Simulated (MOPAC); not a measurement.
## Run report: CH5NO2Si, geometry relaxation

CH5NO2Si, computed with PM6-DH2X, closed shell, dispersion DH2X, in an applied electric field, COSMO solvent methanol (MOPAC 23.2.5).

The geometry comes from this level: GFN2-xTB.

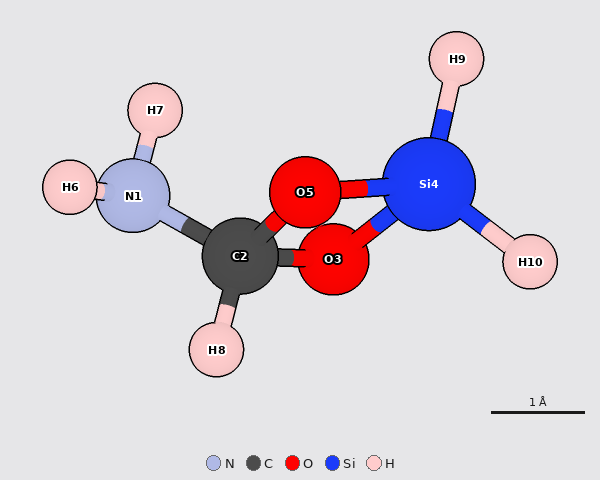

*The structure as given in the input (ball-and-stick view, seen at a tilt; atoms are numbered from 1 in the order of the input).*

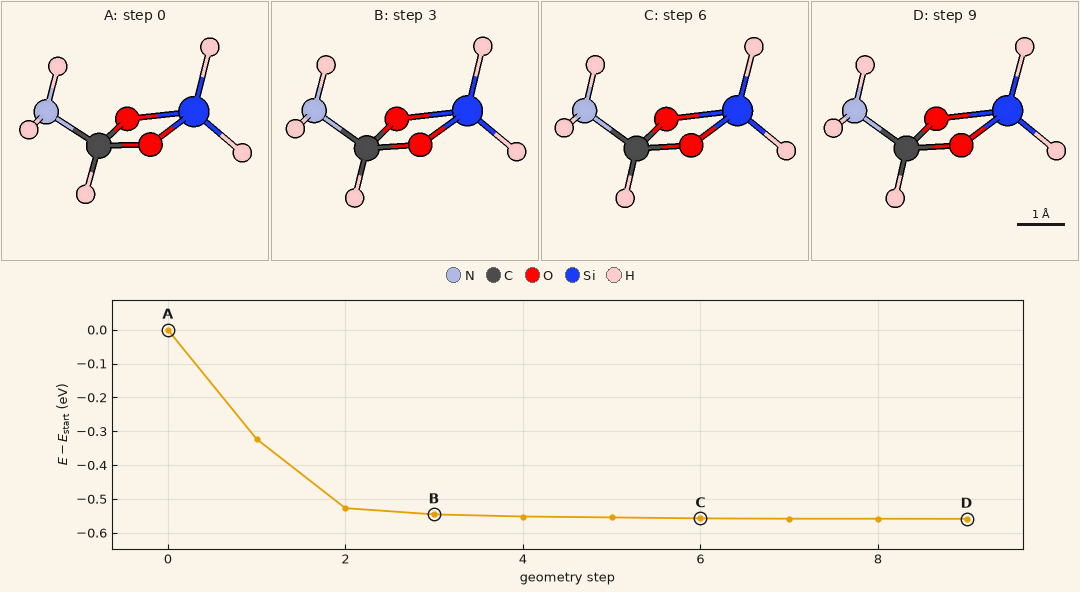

*Frames of the relaxation (ball-and-stick view, seen at a tilt) above the curves, on which the letters mark them (steps are counted from 0).*

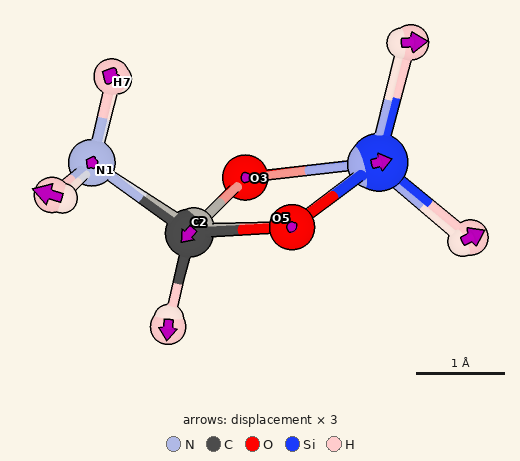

*Start (faint) and end (solid) with the displacements as pink arrows, magnified 3 times (ball-and-stick view, seen at a tilt). The two geometries are laid on each other by the best rigid fit.*

The largest move after the best rigid fit is that of H6, 0.12 Å. Largest moves by element: H 0.12 Å, Si 0.08 Å, C 0.08 Å, N 0.05 Å, O 0.03 Å. Among the contacts that change: O3–Si4 1.666 → 1.755 Å, Si4–O5 1.657 → 1.738 Å, C2–O5 1.430 → 1.498 Å, C2–O3 1.395 → 1.453 Å. Among the angles that change: N1–C2–H8 109.6° → 115.0°, C2–N1–H7 109.9° → 114.5°, C2–N1–H6 110.7° → 113.3°. After 9 geometry steps the energy has fallen by 0.559 eV. (Atoms are counted from 1 in the order of the input.)

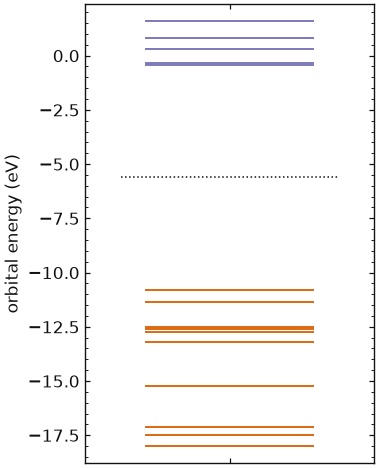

*Orbital energies near the frontier; the dotted line parts filled from empty levels, and levels within 0.02 eV of each other stand side by side.*

Highest filled −10.81 eV, lowest empty −0.41 eV, 10.40 eV apart.

These pictures come from the run below.

**Input (ch5no2si.mop)**
```
PM6-DH2X CYCLES=200 EPS=32.6 EF SINGLET FIELD=(0,0,0.1) AUX(PRECISION=9) THREADS=1
CH5NO2Si

N
C 1 r2
O 2 r3 1 a3
Si 3 r4 2 a4 1 d4
O 2 r5 3 a5 4 d5
H 1 r6 2 a6 3 d6
H 1 r7 6 a7 2 d7
H 2 r8 3 a8 4 d8
H 4 r9 5 a9 2 d9
H 4 r10 9 a10 5 d10

r2 1.405368
r3 1.395324
a3 112.142940
r4 1.666119
a4 90.156620
d4 121.502000
r5 1.429803
a5 99.545110
d5 -0.270830
r6 1.011828
a6 110.738520
d6 -174.720140
r7 1.014015
a7 109.740210
d7 -121.564980
r8 1.095412
a8 111.237840
d8 -115.395420
r9 1.452032
a9 113.307570
d9 110.962330
r10 1.449093
a10 118.652470
d10 -135.714810
```

Command:
```bash
mopac ch5no2si.mop
```

**Output**
```
MOPAC v23.2.5
PM6-DH2X CALCULATION RESULTS

 *  PM6-DH2X   - CORRECT DISPERSION, HALOGEN AND HYDROGEN BOND TERMS USING PM6-DH2X
 *  SINGLET    - SPIN STATE DEFINED AS A SINGLET
 *  FIELD      - AN EXTERNAL ELECTRIC FIELD IS TO BE USED
 *  EPS=32.6   - USE COSMO IMPLICIT SOLVATION MODEL
 *  EF         - USE EF ROUTINE FOR MINIMUM SEARCH
 *  THREADS=1  - MULTI-THREADING NOT USED
 *  CYCLES=    - DO A MAXIMUM OF 200 STEPS
 *  AUX        - OUTPUT AUXILIARY INFORMATION
PM6-DH2X CYCLES=200 EPS=32.6 EF SINGLET FIELD=(0,0,0.1) AUX(PRECISION=9) THREADS=1 SYMMETRY
 CH5NO2Si

  ATOM    CHEMICAL      BOND LENGTH      BOND ANGLE     TWIST ANGLE
 NUMBER    SYMBOL       (ANGSTROMS)      (DEGREES)       (DEGREES)
   (I)                     NA:I           NB:NA:I       NC:NB:NA:I       NA    NB    NC
     1       N          0.00000000       0.0000000       0.0000000        0     0     0
     2       C          1.40536800  *    0.0000000       0.0000000        1     0     0
     3       O          1.39532400  *  112.1429400  *    0.0000000        2     1     0
     4      Si          1.66611900  *   90.1566200  *  121.5020000  *     3     2     1
     5       O          1.42980300  *   99.5451100  *   -0.2708300  *     2     3     4
     6       H          1.01182800  *  110.7385200  * -174.7201400  *     1     2     3
     7       H          1.01401500  *  109.7402100  * -121.5649800  *     1     6     2
     8       H          1.09541200  *  111.2378400  * -115.3954200  *     2     3     4
     9       H          1.45203200  *  113.3075700  *  110.9623300  *     4     5     2
    10       H          1.44909300  *  118.6524700  * -135.7148100  *     4     9     5

          CARTESIAN COORDINATES

    NO.       ATOM           X           Y           Z

     1         N          0.0000      0.0000      0.0000
     2         C          1.4054      0.0000      0.0000
     3         O          1.9313      1.2924      0.0000
     4        Si          2.7394      0.9685      1.4206
     5         O          2.0037     -0.4994      1.1987
     6         H         -0.3583     -0.9423      0.0871
     7         H         -0.3460      0.5699      0.7640
     8         H          1.7723     -0.5777     -0.8553
     9         H          2.2133      1.7095      2.5531
    10         H          4.1754      0.9102      1.2348

           Empirical Formula: C H5 N O2 Si  =    10 atoms

      MOLECULAR POINT GROUP   :   C1

 SINGLET STATE CALCULATION

      RHF CALCULATION, NO. OF DOUBLY OCCUPIED LEVELS = 15

          Geometry optimization using EF

          THE ELECTRIC FIELD IS   0.00000   0.00000   0.10000 VOLTS/ANGSTROM

          *********************************************
          *                                           *
          *                 WARNING                   *
          *                                           *
          *********************************************

          Dispersion parameters missing for Silicon

          *********************************************
          *                                           *
          *              END OF WARNING               *
          *                                           *
          *********************************************

          DIAGONAL MATRIX USED AS START HESSIAN

 CYCLE:     1 TIME:   0.012 TIME LEFT:  2.00D  GRAD.:   232.028 HEAT: -102.7430
 CYCLE:     2 TIME:   0.016 TIME LEFT:  2.00D  GRAD.:   110.875 HEAT: -110.1861
 CYCLE:     3 TIME:   0.008 TIME LEFT:  2.00D  GRAD.:    25.932 HEAT: -114.8968
 CYCLE:     4 TIME:   0.008 TIME LEFT:  2.00D  GRAD.:    11.043 HEAT: -115.3234
 CYCLE:     5 TIME:   0.008 TIME LEFT:  2.00D  GRAD.:     7.296 HEAT: -115.4668
 CYCLE:     6 TIME:   0.004 TIME LEFT:  2.00D  GRAD.:     4.486 HEAT: -115.5292
 CYCLE:     7 TIME:   0.008 TIME LEFT:  2.00D  GRAD.:     3.573 HEAT: -115.5943
 CYCLE:     8 TIME:   0.008 TIME LEFT:  2.00D  GRAD.:     3.056 HEAT: -115.6164
 CYCLE:     9 TIME:   0.004 TIME LEFT:  2.00D  GRAD.:     1.429 HEAT: -115.6184
 CYCLE:    10 TIME:   0.008 TIME LEFT:  2.00D  GRAD.:     0.979 HEAT: -115.6250

     GRADIENT =  0.97901 IS LESS THAN CUTOFF =  1.00000

 -------------------------------------------------------------------------------
 PM6-DH2X CYCLES=200 EPS=32.6 EF SINGLET FIELD=(0,0,0.1) AUX(PRECISION=9) THREADS=1 SYMMETRY
 CH5NO2Si

     GEOMETRY OPTIMISED USING EIGENVECTOR FOLLOWING (EF).
     SCF FIELD WAS ACHIEVED

                              PM6-DH2X CALCULATION

          FINAL HEAT OF FORMATION =       -115.62501 KCAL/MOL =    -483.77503 KJ/MOL
          VAN DER WAALS AREA      =        118.71 SQUARE ANGSTROMS

          DIELECTRIC ENERGY       =         -0.48857 EV
          COSMO AREA              =        118.71 SQUARE ANGSTROMS
          COSMO VOLUME            =        110.02 CUBIC ANGSTROMS

          GRADIENT NORM           =          0.97901          =       0.30959 PER ATOM
          IONIZATION POTENTIAL    =         10.805406 EV
          HOMO LUMO ENERGIES (EV) =        -10.805 -0.415
          NO. OF FILLED LEVELS    =         15
          MOLECULAR WEIGHT        =         91.1415         POINT GROUP:  C1

          MOLECULAR DIMENSIONS (Angstroms)

            Atom       Atom       Distance
            H    10    H     6     5.23127
            H     9    H     8     3.69119
            O     3    O     5     2.18844

          SCF CALCULATIONS        =         13

          WALL-CLOCK TIME         =      0.090 SECONDS
          COMPUTATION TIME        =      0.093 SECONDS

  ATOM    CHEMICAL      BOND LENGTH      BOND ANGLE     TWIST ANGLE
 NUMBER    SYMBOL       (ANGSTROMS)      (DEGREES)       (DEGREES)
   (I)                     NA:I           NB:NA:I       NC:NB:NA:I       NA    NB    NC
     1       N          0.00000000       0.0000000       0.0000000        0     0     0
     2       C          1.44149366  *    0.0000000       0.0000000        1     0     0
     3       O          1.45328107  *  109.7265814  *    0.0000000        2     1     0
     4      Si          1.75532112  *   92.4579044  *  118.6848434  *     3     2     1
     5       O          1.49806136  *   97.2327890  *    1.3147084  *     2     3     4
     6       H          1.02508812  *  113.3294778  * -176.3683500  *     1     2     3
     7       H          1.02274114  *  108.1904049  * -128.0584534  *     1     6     2
     8       H          1.11506847  *  111.4881675  * -112.7010326  *     2     3     4
     9       H          1.44342515  *  114.2826962  *  112.5578135  *     4     5     2
    10       H          1.44361984  *  116.6714936  * -136.5968075  *     4     9     5

                             CARTESIAN COORDINATES

   1    N        0.000000000     0.000000000     0.000000000
   2    C        1.441493663     0.000000000     0.000000000
   3    O        1.932022533     1.367993899     0.000000000
   4   Si        2.749795402     1.154731470     1.538479418
   5    O        2.020970344    -0.408152107     1.319775165
   6    H       -0.405953325    -0.939389551     0.059622370
   7    H       -0.423566108     0.577771202     0.729912072
   8    H        1.913140104    -0.603045776    -0.810717651
   9    H        2.183562105     1.927955858     2.617821844
  10    H        4.189218210     1.152677374     1.428497650

           Empirical Formula: C H5 N O2 Si  =    10 atoms

      MOLECULAR POINT GROUP   :   C1

                  EIGENVALUES
 -32.86463 -30.18440 -27.58046 -23.05887 -18.47153 -17.99819 -17.47875 -17.13826
 -15.22990 -13.17960 -12.73411 -12.61232 -12.52645 -11.35943 -10.80541  -0.41484
  -0.36153   0.32578   0.81382   1.59624   1.71234   2.06689   2.37526   2.74223
   3.98416   4.38692   4.49520   4.69438   5.54852   6.42846

              NET ATOMIC CHARGES AND DIPOLE CONTRIBUTIONS

  ATOM NO.   TYPE          CHARGE      No. of ELECS.   s-Pop       p-Pop       d-Pop
    1          N          -0.596450        5.5965     1.58185     4.01460
    2          C           0.558644        3.4414     1.10730     2.33405
    3          O          -0.621928        6.6219     1.79149     4.83043
    4         Si           0.555734        3.4443     1.12119     1.37892     0.94416
    5          O          -0.686226        6.6862     1.79913     4.88709
    6          H           0.279174        0.7208     0.72083
    7          H           0.263656        0.7363     0.73634
    8          H           0.189869        0.8101     0.81013
    9          H           0.024180        0.9758     0.97582
   10          H           0.033346        0.9667     0.96665
 DIPOLE           X         Y         Z       TOTAL
 POINT-CHG.     0.364    -0.328     0.554     0.740
 HYBRID        -0.417    -0.431     0.665     0.896
 SUM           -0.054    -0.759     1.220     1.438

          ATOMIC ORBITAL ELECTRON POPULATIONS

     Atom    s        px        py        pz      x^2-y^2     xz        z^2       yz        xy
    1  N   1.58185   1.13034   1.29755   1.58671
    2  C   1.10730   0.79951   0.73640   0.79814
    3  O   1.79149   1.72221   1.42120   1.68703
    4 Si   1.12119   0.63320   0.32408   0.42164   0.26260   0.13912   0.24030   0.16493   0.13721
    5  O   1.79913   1.72158   1.67405   1.49147
    6  H   0.72083
    7  H   0.73634
    8  H   0.81013
    9  H   0.97582
   10  H   0.96665

 *                    *
 * JOB ENDED NORMALLY *
 *                    *

 TOTAL JOB TIME:             0.09 SECONDS

 == MOPAC DONE ==
```

**Trajectory as extended XYZ (Å, eV, eV/Å), 10 frames, from step=0 to step=9**
```
10
Properties=species:S:1:pos:R:3 step=0 energy=-4.45536
N     0.0000    0.0000    0.0000
C     1.4054    0.0000    0.0000
O     1.9313    1.2924    0.0000
Si    2.7394    0.9685    1.4206
O     2.0037   -0.4995    1.1987
H    -0.3583   -0.9423    0.0871
H    -0.3460    0.5699    0.7640
H     1.7723   -0.5777   -0.8553
H     2.2133    1.7095    2.5531
H     4.1754    0.9102    1.2348
10
Properties=species:S:1:pos:R:3 step=1 energy=-4.77812
N     0.0000    0.0000    0.0000
C     1.4344    0.0000    0.0000
O     1.9762    1.3432    0.0000
Si    2.8291    1.1053    1.4492
O     2.0131   -0.5502    1.2162
H    -0.3604   -0.9469    0.0874
H    -0.3548    0.5713    0.7652
H     1.8135   -0.5826   -0.8605
H     2.2967    1.8547    2.5712
H     4.2649    1.0539    1.2685
10
Properties=species:S:1:pos:R:3 step=2 energy=-4.98240
N     0.0000    0.0000    0.0000
C     1.4748    0.0000    0.0000
O     1.9992    1.3662    0.0000
Si    2.8364    1.1068    1.4998
O     2.0705   -0.4525    1.2669
H    -0.3626   -0.9549    0.0876
H    -0.3815    0.5717    0.7613
H     1.8959   -0.5825   -0.8612
H     2.2739    1.8633    2.5986
H     4.2754    1.0551    1.3646
10
Properties=species:S:1:pos:R:3 step=3 energy=-5.00089
N     0.0000    0.0000    0.0000
C     1.4569    0.0000    0.0000
O     1.9618    1.3696    0.0000
Si    2.7700    1.1352    1.5327
O     2.0125   -0.4189    1.2998
H    -0.3622   -0.9558    0.0872
H    -0.3960    0.5687    0.7545
H     1.9155   -0.5839   -0.8392
H     2.1761    1.9091    2.6000
H     4.2116    1.0843    1.4453
10
Properties=species:S:1:pos:R:3 step=4 energy=-5.00711
N     0.0000    0.0000    0.0000
C     1.4461    0.0000    0.0000
O     1.9354    1.3731    0.0000
Si    2.7474    1.1517    1.5419
O     2.0265   -0.4145    1.2989
H    -0.3667   -0.9555    0.0853
H    -0.4088    0.5675    0.7471
H     1.9185   -0.5806   -0.8295
H     2.1563    1.8962    2.6292
H     4.1869    1.1453    1.4272
10
Properties=species:S:1:pos:R:3 step=5 energy=-5.00982
N     0.0000    0.0000    0.0000
C     1.4448    0.0000    0.0000
O     1.9309    1.3738    0.0000
Si    2.7422    1.1571    1.5441
O     2.0229   -0.4120    1.3073
H    -0.3737   -0.9539    0.0826
H    -0.4148    0.5690    0.7424
H     1.9191   -0.5818   -0.8256
H     2.1512    1.9067    2.6270
H     4.1817    1.1562    1.4335
10
Properties=species:S:1:pos:R:3 step=6 energy=-5.01264
N     0.0000    0.0000    0.0000
C     1.4443    0.0000    0.0000
O     1.9294    1.3724    0.0000
Si    2.7416    1.1585    1.5434
O     2.0222   -0.4100    1.3184
H    -0.3897   -0.9484    0.0756
H    -0.4223    0.5734    0.7343
H     1.9178   -0.5884   -0.8186
H     2.1576    1.9183    2.6220
H     4.1808    1.1642    1.4354
10
Properties=species:S:1:pos:R:3 step=7 energy=-5.01360
N     0.0000    0.0000    0.0000
C     1.4431    0.0000    0.0000
O     1.9301    1.3702    0.0000
Si    2.7440    1.1575    1.5415
O     2.0213   -0.4093    1.3212
H    -0.3991   -0.9439    0.0700
H    -0.4239    0.5764    0.7307
H     1.9153   -0.5949   -0.8141
H     2.1667    1.9236    2.6190
H     4.1833    1.1627    1.4342
10
Properties=species:S:1:pos:R:3 step=8 energy=-5.01369
N     0.0000    0.0000    0.0000
C     1.4415    0.0000    0.0000
O     1.9320    1.3676    0.0000
Si    2.7485    1.1550    1.5390
O     2.0209   -0.4078    1.3210
H    -0.4077   -0.9386    0.0612
H    -0.4239    0.5791    0.7286
H     1.9133   -0.6040   -0.8094
H     2.1811    1.9277    2.6179
H     4.1879    1.1555    1.4304
10
Properties=species:S:1:pos:R:3 step=9 energy=-5.01398
N     0.0000    0.0000    0.0000
C     1.4415    0.0000    0.0000
O     1.9320    1.3680    0.0000
Si    2.7498    1.1547    1.5385
O     2.0210   -0.4082    1.3198
H    -0.4060   -0.9394    0.0596
H    -0.4236    0.5778    0.7299
H     1.9131   -0.6030   -0.8107
H     2.1836    1.9280    2.6178
H     4.1892    1.1527    1.4285
```

**Key numbers**

| quantity | value |
| --- | --- |
| outcome | converged |
| heat of formation | −115.63 kcal/mol |
| basis functions | 30 |
| HOMO | −10.80 eV |
| LUMO | −0.41 eV |
| dipole moment | 1.44 D |
| hardware | 1 thread of Arm Neoverse N1, 98 GiB of memory available, shared host |
| peak memory | 0.12 GiB |

**Notes**

MOPAC's energies along a path are heats of formation.
